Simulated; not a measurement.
# Band structure of 2H-ZrCl₂ 5 layers, 2H (AA')

2H-ZrCl₂ 5 layers, 2H (AA'), with a = 3.374 Å in the plane. These bands were taken from a PBE calculation by the program (a plane-wave cutoff of 420 eV and 18 × 18 × 1 k-points). Zero is the top of the valence band.

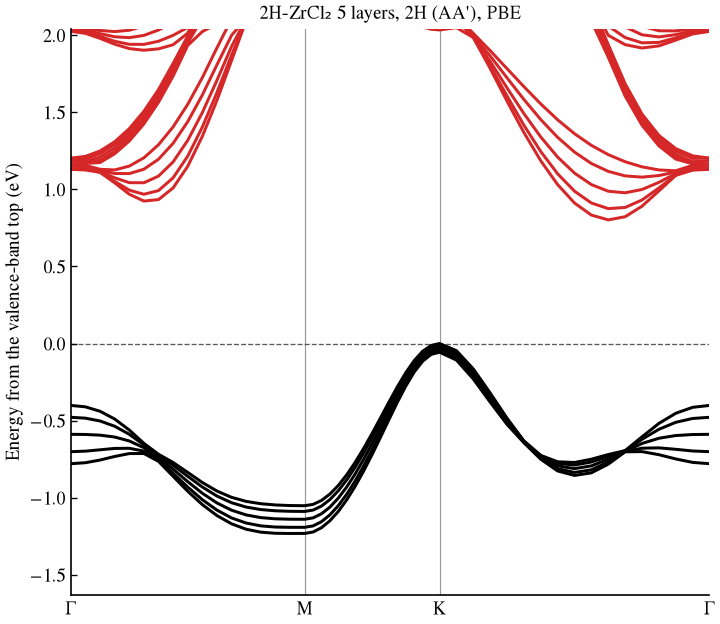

**Where on the path is the highest filled state?** At K.

**Where does the lowest empty state lie?** Between Γ and K (about 38 % of the way from Γ).

**Is the gap on this path direct, and how large is it?** Indirect, 0.80 eV; the smallest vertical gap is 1.50 eV.

Gaps from PBE tend to fall short of measured ones, often by a third or more.

Run time: 95 s on 4 threads of Arm Neoverse V1, shared host (SCF, bands and DOS, PBE-D3(BJ), ZrCl2, 15 atoms, k-mesh 18×18×1, cutoff 420 eV).
